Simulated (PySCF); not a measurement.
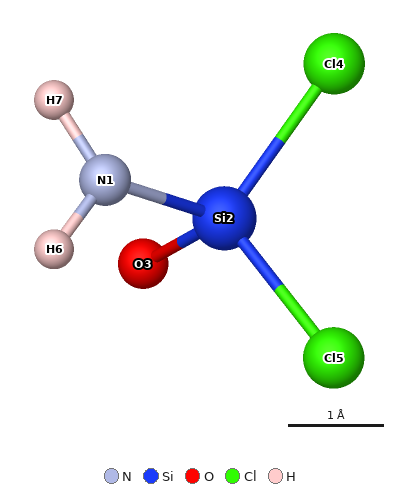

Fig. 1: The structure as given in the input (ball-and-stick view, seen at a tilt; atoms are numbered from 1 in the order of the input).

SiNH$_{2}$Cl$_{2}$O (charge +1): single-point calculation

- system: SiNH$_{2}$Cl$_{2}$O, charge +1
- method: HF/def2-TZVP, RHF (PySCF 2.14.0)

The geometry is that of the parent species in another charge or spin state. The geometry comes from this level: PBE0-D4/def2-TZVP.

**Input file (run.py)**
```python
from pyscf import gto

mol = gto.Mole()
mol.atom = 'geometry.xyz'
mol.spin = 0
mol.charge = 1
mol.verbose = 3
mol.basis = 'def2-tzvp'
mol.max_memory = 40
mol.build()

mf = mol.RHF()
mf.max_cycle = 60
mf.conv_tol = 1e-08
mf.direct_scf_tol = 1e-13
mf.kernel()

e_tot = mf.e_tot
print(f'total energy: {e_tot:.8f} hartree')
```

**File geometry.xyz**
```
7
Cl2H2NOSi
N      0.430000    -0.083200     0.976600
Si    -0.271600     0.056200    -0.572500
O      0.783100    -0.791700    -1.455700
Cl    -2.137300    -0.738800    -0.562700
Cl    -0.384500     2.009200    -1.107200
H      1.264300     0.438800     1.199800
H      0.377400    -0.958600     1.475900
```

Run on 1 thread of AMD EPYC (Zen 5), 16 GiB of memory available, shared host.

Launch command:
```bash
OMP_NUM_THREADS=1 python run.py
```

**Log**
```
converged SCF energy = -1338.16473712309
total energy: -1338.16473712 hartree
```

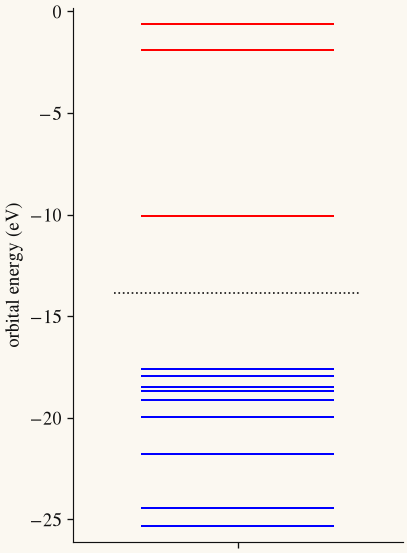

Fig. 2: Orbital energies near the frontier; the dotted line parts filled from empty levels, and levels within 0.02 eV of each other stand side by side. Highest filled −17.61 eV, lowest empty −10.08 eV, 7.53 eV apart.

**Summary**

- outcome: converged
- total energy: −1338.164737 hartree
- basis functions: 185
- HOMO: −17.61 eV
- LUMO: −10.08 eV
- wall time: 61 s
- peak memory: 0.13 GiB

**Remarks**

The record of the run, not the program, notes: dipole of an ion depends on the origin.
